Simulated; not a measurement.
# Density-of-states calculation of ReB$_{3}$

System: ReB$_{3}$ (16 atoms in the cell).
Method: DFT with PBE, PAW plane waves, no spin polarisation.

The structure is a generated one, with these elements put on the sites of a known structure type; it need not be a known phase. Figures and captions count atoms from 1; the log counts them from 0 in places.

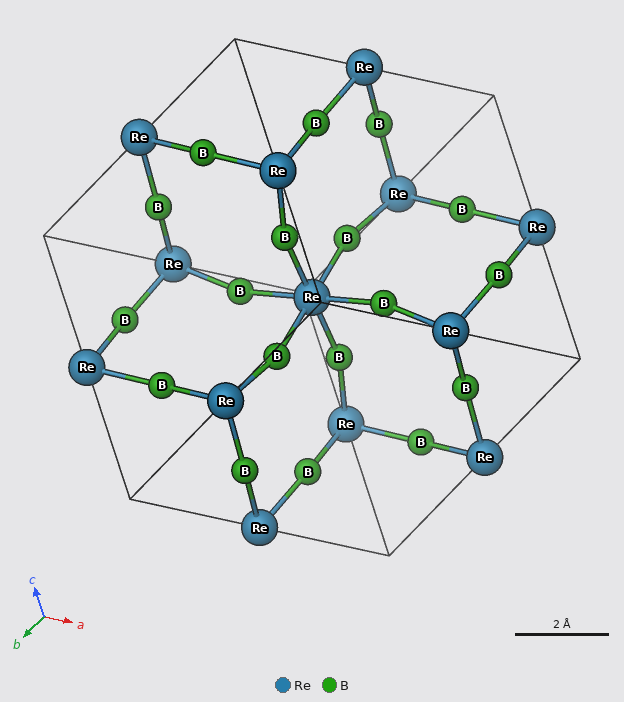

Fig. 1: The structure as given in the input (ball-and-stick view of the cell of the calculation, seen at an oblique angle). Near neighbours in the crystal (not all of them lie inside the picture): Re has 6 B at 1.81 Å; B has 2 Re at 1.81 Å.

### Key numbers

| quantity | value |
| --- | --- |
| outcome | converged |
| space group (tolerance 0.01 Å) | Im-3 (204) |
| electrons treated | 96 |
| free energy | −45302.7105 eV |
| Fermi energy | 10.611 eV |
| pressure | 87.60 GPa |
| electronic character | metal |
| largest force (length of the vector) | 0.919 eV/Å |
| hardware | 1 thread of Intel Xeon @ 2.50GHz (Skylake/Cascade Lake), 128 GiB of memory available, shared host |
| wall time | 13 min |
| peak memory | 0.68 GiB |

### Remarks

Spin–orbit coupling is left out, which matters for Re. The cell is under a pressure of 88 GPa at this level, so it is not at its equilibrium volume.

### Input
```yaml
crystal:
  lattice:
    - [-3.597162, 3.597162, 3.597162]
    - [3.597162, -3.597162, 3.597162]
    - [3.597162, 3.597162, -3.597162]
  atoms:
    - { symbol: Re, position: [0.5, 0.5, 0.5] }
    - { symbol: Re, position: [0.0, 0.0, 0.5] }
    - { symbol: Re, position: [0.5, 0.0, 0.0] }
    - { symbol: Re, position: [0.0, 0.5, 0.0] }
    - { symbol: B, position: [0.4991, 0.2265, 0.2726] }
    - { symbol: B, position: [0.9539, 0.2265, 0.7274] }
    - { symbol: B, position: [0.5009, 0.7735, 0.7274] }
    - { symbol: B, position: [0.0461, 0.7735, 0.2726] }
    - { symbol: B, position: [0.2726, 0.4991, 0.2265] }
    - { symbol: B, position: [0.7274, 0.9539, 0.2265] }
    - { symbol: B, position: [0.7274, 0.5009, 0.7735] }
    - { symbol: B, position: [0.2726, 0.0461, 0.7735] }
    - { symbol: B, position: [0.2265, 0.2726, 0.4991] }
    - { symbol: B, position: [0.2265, 0.7274, 0.9539] }
    - { symbol: B, position: [0.7735, 0.7274, 0.5009] }
    - { symbol: B, position: [0.7735, 0.2726, 0.0461] }
  symmetry: { tolerance: 0.0003 }
kpoints:
  mp_grid: { grid: [7, 7, 7], shift: [0, 0, 0] }
magnetization:
  spin_polarized: false
scf:
  occupations: { method: fermi_dirac }
  lower_state_search: "off"
  max_iter: 200
hamiltonian:
  pseudopotentials: { kind: paw }
  xc: pbe
basis:
  ecutwfc: 420
  fft_grid_basis: typed
output:
  forces: true
  stress: true
  eigenvalues: true
  bader: true
  populations: true
  elf: true
  write_potential: true
  volumetric_format: npy
  dos:
    e_range: [-12, 8]
    de: 0.05
    projected: { site_lists: { B: [B], Re: [Re] } }
  write_density: true
checkpoint:
  read: saved_state
```

Run as:
```bash
dft run input.yaml --threads 1 --pin off --max-ram 2560MiB --backend cpu --events-out ev --progress --plain --runs-dir out
```

### The program's output
```
Warning: checkpoint.read: basis.xc_grid differs: saved 1, current 2 (points along each axis for each point of the dense box; where the key is left out runs that use forces, runs that use the stress, dielectric runs by a finite field, finite-displacement phonons, runs of phonons.displacement_patterns under a GGA or a meta-GGA, phonons by method: dfpt, dielectric runs by the response, runs on support functions, runs on PAW files under a meta-GGA or a hybrid on one, runs at kind: all_electron or under a hybrid on a GGA, runs under a text's formulas of a gradient, and runs on PAW files that evaluate rPW86 or Becke's exchange or LYP's correlation can take a finer level, which can go by the root key accuracy; a number is taken as typed: the saved number, typed, holds this deck to the state's level, where the deck is accepted there); the SCF iterates at this deck's level from the saved density; a trajectory continued from that state goes on on another energy surface; basis.xc_grid: 1, typed and accepted, keeps it on the saved one
Engine: dft, x86_64-unknown-linux-gnu
Pseudopotentials: kind: paw
Pseudopotential: Re, paw, valence charge 15, recommended cutoff 420 eV (normal), Re.paw
Pseudopotential: B, paw, valence charge 3, recommended cutoff 420 eV (normal), B.paw
Functional definition: PBE
  parameter kappa = 0.804
  parameter beta = 0.06672455060314922
  exchange = pbe_x(kappa = kappa, mu = beta*pi^2/3)
  correlation = pbe_c(beta = beta)
Crystal: 16 atoms, lattice volume = 186.183 Å³
Basis set: ecut = 420 eV, 3589 PW (Γ), exchange–correlation on 90×90×90 points (8 copies of the dense FFT grid, shifted against one another)
Bands: 64, of which v1, the nominal top of the filled ones, is band 48 counted from 1 (47 counted from 0)
Symmetry: 24 space group operations
Space group: Im-3 (ITA 204), of the structure as read, at distance tolerance 1.7e-3 Å
k-points: 24 of 343
Non-local potential: Re, projectors of the file, l = 0: 3, l = 1: 2, l = 2: 2, l = 3: 1
Non-local potential: B, projectors of the file, l = 0: 2, l = 1: 2, l = 2: 1
PAW form: soft (Blöchl's): semilocal exchange-correlation on the pseudo side does not see the compensation charge
PAW one-centre angular grid: Re, 590 points (default); XC on 64 Gauss nodes
PAW one-centre angular grid: B, 110 points (default); XC on 64 Gauss nodes
Initial density: read from a saved state, or passed on in memory by an earlier SCF of this step, an earlier step, the calling program or the single point that the run made first
Initial wavefunctions: pseudopotential atomic-orbital guess
Functional: x = pbe(κ = 0.804, μ = 0.2195149727645171), c = pbe(β = 0.06672455060314922)
iter 1 solved again at ethr=1.02e-6 eV; its pass at ethr=3.10e-3 eV (dr2=9.80e-4 eV) is discarded
SCF iter   1: F=—  HF=-45302.706815 eV  |F-HF|=—  |Δ(HF+E_count)|=         —  Δρ=1.14e-3  dr2=8.37e-4  ethr=1.02e-6  ⟨swp⟩=3.1  Hψ=9848  notcnv=0
preconditioner: auto → LDOS  [metal: Δε(μ)=0.038 eV  Ē_g=8.280 eV  σ=0.100 eV  W_gap=0.10  n_scr=42 (ndim 8)  ℏωp=21.8 eV  f_vac=0.035  D(μ)=3.03/eV (n_scr^D=12)  β→1.0]
SCF iter   2: F=—  HF=-45302.710436 eV  |F-HF|=—  |Δ(HF+E_count)|=   3.62e-3  Δρ=3.73e-4  dr2=4.03e-4  ethr=8.72e-7  ⟨swp⟩=2.0  Hψ=2308  notcnv=0
SCF iter   3: F=—  HF=-45302.710339 eV  |F-HF|=—  |Δ(HF+E_count)|=   9.68e-5  Δρ=8.49e-5  dr2=1.30e-5  ethr=4.20e-7  ⟨swp⟩=2.0  Hψ=2288  notcnv=0
SCF iter   4: F=—  HF=-45302.710548 eV  |F-HF|=—  |Δ(HF+E_count)|=   2.09e-4  Δρ=1.13e-5  dr2=2.05e-7  ethr=1.35e-8  ⟨swp⟩=2.0  Hψ=2286  notcnv=0
SCF iter   5: F=-45302.710548 eV  HF=-45302.710548 eV  |F-HF|=4.62e-9  |Δ(HF+E_count)|=   2.73e-7  Δρ=1.98e-6  dr2=1.03e-8  ethr=1.04e-10  ⟨swp⟩=12.9  Hψ=10488  notcnv=0
SCF 1 converged in 5 iterations: F = -45302.710548 eV  dr2 = 1.03e-8
  greatest PAW one-centre occupation: 1.000 electrons in one spin orbital (limit 2), on the Re atom at site 3 (counted from 0), in its partial waves of l = 0
```

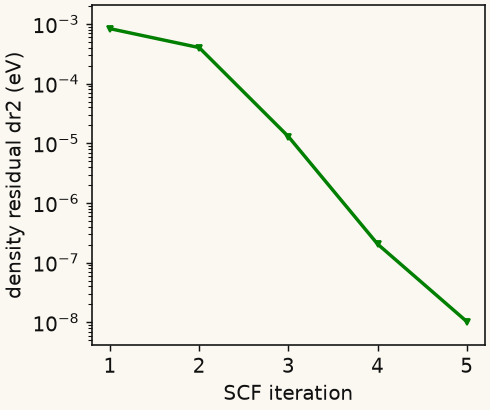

Fig. 2: Convergence of the self-consistent field: density residual dr2 against the SCF iteration. The residual falls at every step.

```
SCF converged after 5 iterations
Free energy (F): -45302.710548 eV
Harris-Foulkes:  -45302.710548 eV  (|F-HF|=4.62e-9)
Internal energy: -45302.609639 eV  (E = F + TS)
E sigma→0 (E₀):  -45302.660094 eV
Entropy (-TS):   -0.100909 eV (-6.307 meV/atom)
Fermi energy:    10.610870 eV
--- Per-component energies (eV) ---
  E_band       = -919.711414
  E_kinetic    = 2831.536536
  E_local      = -7516.623403  (includes V_loc(G=0)·N_el)
  E_nonlocal   = 381.419373
  E_hartree    = 2855.750517
  E_xc         = -2022.311150
  E_vxc        = -1698.979683  (∫ρ·V_xc dr)
  E_paw        = -35594.514847  (= ΣΔE_a)
  E_vpaw       = -628.564394  (= ΣTr[D̂ρ^β])
  E_aug_tail   = -0.000328  (compensation charges beyond the density's cutoff)
  E_ewald      = -6237.866337
  E_smearing   = -0.100909  (= −TS)
  E_closure    = 0.000000  (closes the sum)
  Σ components = -45302.710548   (vs F -45302.710548, Δ=0.00e0)
--- Forces (eV/Å), atoms counted from 1 ---
  atom   1  Re     0.00000000    -0.00000000     0.00000000
  atom   2  Re     0.00000000    -0.00000000     0.00000000
  atom   3  Re     0.00000000    -0.00000000    -0.00000000
  atom   4  Re     0.00000000    -0.00000000     0.00000000
  atom   5  B      0.00000000     0.65987850    -0.63980492
  atom   6  B     -0.00000000    -0.65987850    -0.63980492
  atom   7  B     -0.00000000    -0.65987850     0.63980492
  atom   8  B      0.00000000     0.65987850     0.63980492
  atom   9  B     -0.63980492     0.00000000     0.65987850
  atom  10  B     -0.63980492     0.00000000    -0.65987850
  atom  11  B      0.63980492     0.00000000    -0.65987850
  atom  12  B      0.63980492     0.00000000     0.65987850
  atom  13  B      0.65987850    -0.63980492    -0.00000000
  atom  14  B     -0.65987850    -0.63980492    -0.00000000
  atom  15  B     -0.65987850     0.63980492     0.00000000
  atom  16  B      0.65987850     0.63980492     0.00000000
  max |Σ_I F_I| component: 5.55e-16 eV/Å
--- Stress (GPa, compression-positive) ---
       87.599873      -0.000000      -0.000000
       -0.000000      87.599873       0.000000
        0.000000       0.000000      87.599873
  P = ⅓ Tr σ = 87.5999 GPa (875.999 kbar)
--- Band table (eV; the first three rows and the last of 24) ---
  k-point 0: bands = ["-68.0947", "-68.0947", "-68.0947", "-68.0923", "-30.6682", "-30.6682", "-30.6682", "-30.6547", "-30.6547", "-30.6428", "-30.6428", "-30.6428", "-30.6370", "-30.6332", "-30.6332", "-30.6332", "-0.5445", "2.3613", "2.3613", "2.3613", "3.0681", "3.0681", "3.9936", "3.9936", "4.0396", "4.8609", "4.8609", "4.8609", "5.3000", "5.3000", "5.3000", "5.4515", "5.4515", "5.4515", "5.4918", "5.4918", "5.4918", "7.1413", "7.1413", "7.1413", "7.1890", "7.1890", "7.1890", "9.6702", "9.6702", "9.6702", "9.7427", "9.7427", "9.7427", "13.2970", "13.2970", "13.2970", "13.3754", "13.3754", "13.3754", "13.9348", "13.9348", "14.0026", "14.0026", "14.0026", "14.0828", "15.7984", "16.0054", "16.0054"]
  k-point 1: bands = ["-68.0947", "-68.0947", "-68.0946", "-68.0924", "-30.6675", "-30.6671", "-30.6670", "-30.6552", "-30.6541", "-30.6438", "-30.6435", "-30.6434", "-30.6370", "-30.6338", "-30.6335", "-30.6335", "-0.4330", "2.2082", "2.3639", "2.3660", "3.0936", "3.0954", "3.9789", "4.0190", "4.0548", "4.4715", "4.5087", "4.5198", "4.6933", "5.0470", "5.0567", "5.4403", "5.4496", "5.9605", "6.0836", "6.0987", "6.3750", "7.1330", "7.1953", "7.2147", "7.2274", "7.2960", "7.3348", "8.7435", "8.9905", "9.4464", "9.6317", "10.1916", "10.5277", "13.3503", "13.3855", "13.4876", "13.5069", "13.5147", "13.5402", "13.6055", "13.6598", "13.8967", "13.9758", "14.0002", "14.3211", "15.6185", "15.8078", "16.0292"]
  k-point 2: bands = ["-68.0947", "-68.0947", "-68.0942", "-68.0927", "-30.6654", "-30.6641", "-30.6637", "-30.6567", "-30.6524", "-30.6467", "-30.6458", "-30.6450", "-30.6368", "-30.6348", "-30.6343", "-30.6343", "-0.1062", "1.7324", "2.3627", "2.3703", "3.1674", "3.1835", "3.7090", "3.9900", "4.0596", "4.0691", "4.0806", "4.1121", "4.8270", "5.0213", "5.0303", "5.3764", "5.3856", "6.2924", "6.3228", "6.6347", "6.9528", "7.1410", "7.3235", "7.4641", "7.6719", "7.6955", "8.0013", "8.1283", "8.4783", "8.9626", "9.2630", "10.0680", "11.4033", "12.4082", "12.4934", "13.4319", "13.5653", "13.5794", "13.8604", "13.9325", "14.0124", "14.0262", "14.2870", "14.3627", "15.0811", "15.1268", "15.7155", "16.0065"]
  k-point 23: bands = ["-68.0959", "-68.0935", "-68.0935", "-68.0934", "-30.6648", "-30.6646", "-30.6644", "-30.6542", "-30.6531", "-30.6513", "-30.6511", "-30.6510", "-30.6380", "-30.6292", "-30.6288", "-30.6287", "0.8055", "0.9607", "0.9608", "3.3261", "3.3585", "3.3587", "3.8245", "4.0302", "4.1042", "4.3227", "4.3865", "4.3867", "4.7604", "4.9440", "4.9658", "4.9658", "5.3502", "5.4633", "6.8001", "6.9319", "6.9418", "6.9547", "7.0666", "7.0768", "7.1200", "7.1221", "7.6824", "9.4170", "9.4768", "9.7784", "11.0088", "11.0101", "11.2243", "11.2258", "11.6274", "11.6329", "11.7611", "12.0683", "12.1238", "13.6587", "13.7198", "13.8139", "15.8284", "15.8602", "16.1190", "16.1433", "16.1750", "16.2560"]
--- Löwdin populations: 16 sites ---
  site symbol       q [e]
     0     Re     14.7073
     1     Re     14.7073
     2     Re     14.7073
     3     Re     14.7073
     4      B      3.0630
     5      B      3.0630
     6      B      3.0630
     7      B      3.0630
     8      B      3.0630
     9      B      3.0630
    10      B      3.0630
    11      B      3.0630
    12      B      3.0630
    13      B      3.0630
    14      B      3.0630
    15      B      3.0630
  spilling = 0.004324 (of n_electrons = 96.000000)
--- Bader charges: 16 sites ---
  site symbol  charge [e]  shift [e]
     0     Re     -2.1025     0.0106
     1     Re     -2.1025     0.0106
     2     Re     -2.1025     0.0106
     3     Re     -2.1025     0.0106
     4      B      0.7008     0.0035
     5      B      0.7008     0.0035
     6      B      0.7008     0.0035
     7      B      0.7008     0.0035
     8      B      0.7008     0.0035
     9      B      0.7008     0.0035
    10      B      0.7008     0.0035
    11      B      0.7008     0.0035
    12      B      0.7008     0.0035
    13      B      0.7008     0.0035
    14      B      0.7008     0.0035
    15      B      0.7008     0.0035
  estimated error of the sums over rays = 2.9e-4 e
```

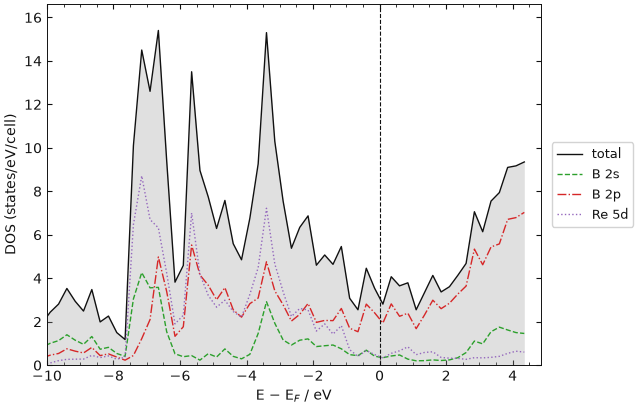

Fig. 3: Density of states (projected on Löwdin-orthogonalised atomic shells), with energies from the Fermi level. There are states at the Fermi level: a metal at this level of theory.

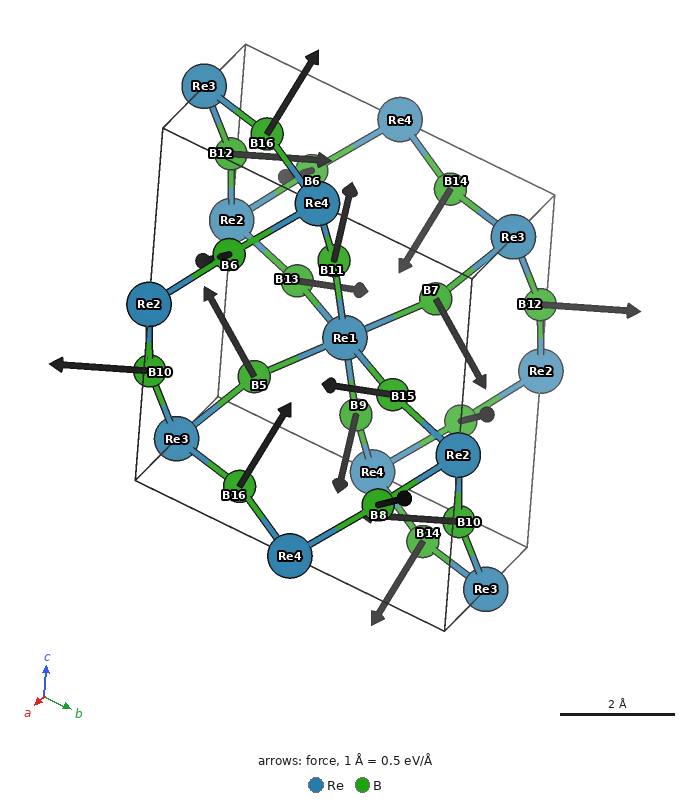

Fig. 4: Forces on the atoms as black arrows (ball-and-stick view of the cell of the calculation, seen slightly off an axis; atoms are numbered from 1 in the order of the input). The largest act on all 12 B atoms (0.92 eV/Å). The geometry is not a stationary point of this energy.

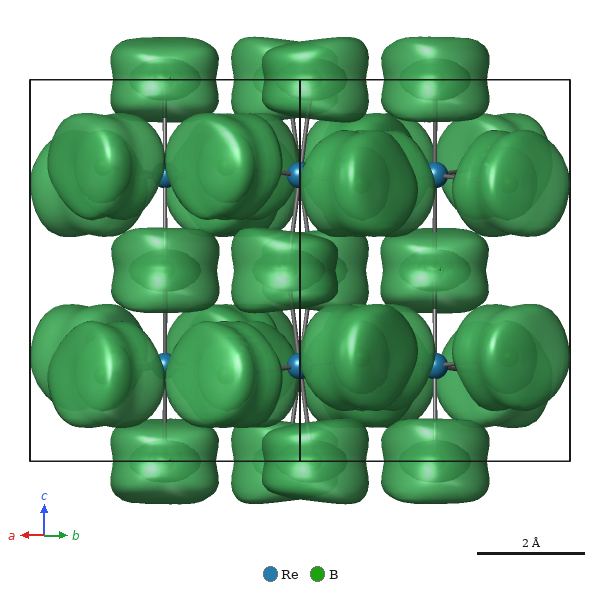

Fig. 5: Isosurface of the ELF at 0.55 (green), seen along [110]. Core shells and regions of very low density are left out. Sticks mark near contacts. The outline is the cell set on symmetry axes. Along the contacts the grid gives the following. Re–B (1.81 Å): the ELF peaks at about 0.70 in the valence shell of B, 0.6 Å from its nucleus, and drops to about 0.45 between the two atoms. In a PAW calculation such maps are meaningful between the atoms, not at the nuclei.

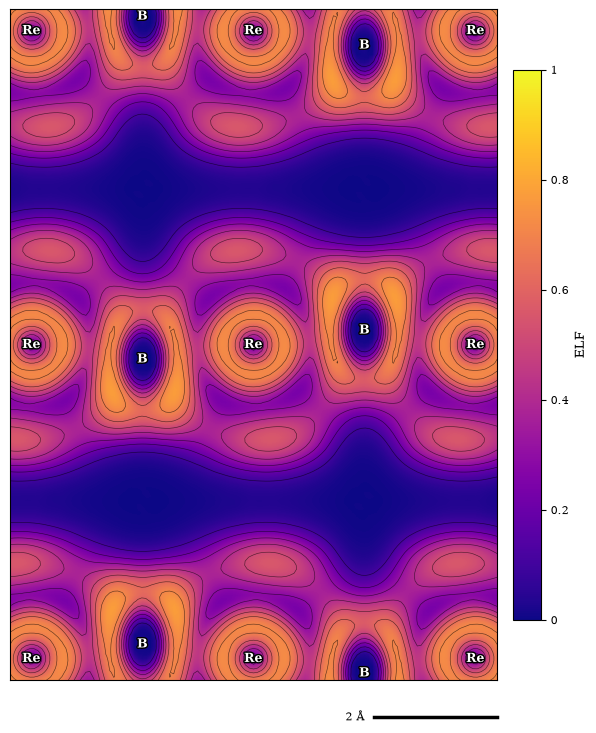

Fig. 6: Electron localisation function on the (101̄) plane of the conventional cell. The section cuts through Re and B sites. Re–B (1.81 Å): the ELF peaks at about 0.70 in the valence shell of B, 0.6 Å from its nucleus, and drops to about 0.45 between the two atoms. The strong features right at Re lie inside the PAW spheres (semicore, d or f shells) and say nothing about bonding.
